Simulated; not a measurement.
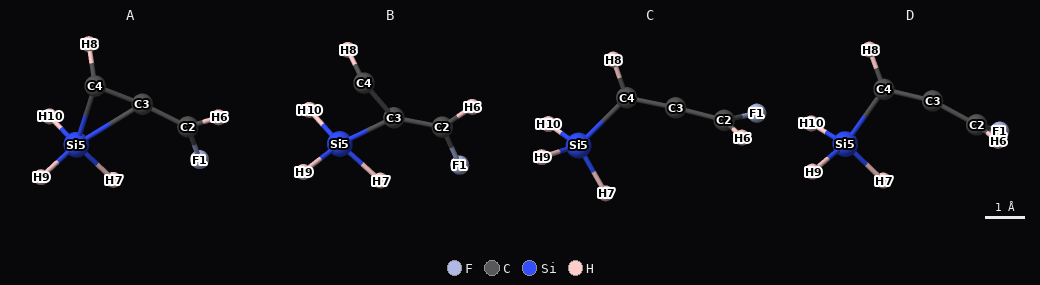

4 geometries from one relaxation of C₃H₅FSi, in shuffled order. Style: ball-and-stick. Shown at a tilt.

The run was meant to prepare an end point of a later path (hydrogen shift) calculation, from a guessed geometry; whether the relaxed structure still is that end point isn't judged here.

Level of theory: UKS LDA/def2-SVP. (collinear spin; force threshold 0.02 eV/Å; at most 50 steps)

**Put them in the order of the run, from the start to the converged end.**

B, A, D, C. They are steps 0, 4, 9, 21, at +4.188 eV, +1.723 eV, +0.192 eV relative to the last. Over 20 accepted moves (21 points after the start) the energy falls by 4.188 eV. Largest force component: 7.8 eV/Å at the start, 0.016 eV/Å at the end. The line search rejected the trial step at point 15 of the run, counted from 0. The atom that moves furthest after the best rigid fit is F1 (1.67 Å). By element the largest moves are F 1.67 Å, H 1.00 Å, C 0.95 Å, Si 0.57 Å. Near-neighbour distances that change, for instance: C2–Si5 2.790 → 3.932 Å, C3–Si5 1.723 → 2.798 Å, C4–Si5 2.315 → 1.871 Å, C3–C4 1.474 → 1.312 Å. New bonds form: C4–Si5 (2.31 → 1.87 Å). Bonds break: C3–Si5 (1.72 → 2.80 Å). Among the angles between lasting bonds that change: C2–C3–C4 133.0° → 177.1°, H7–Si5–H10 135.2° → 110.1°, H7–Si5–H9 102.1° → 109.9°.

Cost: the LDA/def2-SVP relaxation behind this (10 atoms in its input) took 27 s (wall time) on 2 threads of AMD EPYC 7B13 (Zen 3), with a peak memory of 0.23 GiB. Command: `dft run input.yaml --threads 2 --pin off --max-ram 3072MiB --backend cpu --events-out ev --progress --plain --runs-dir out`. The host was shared, and the program was a development build.
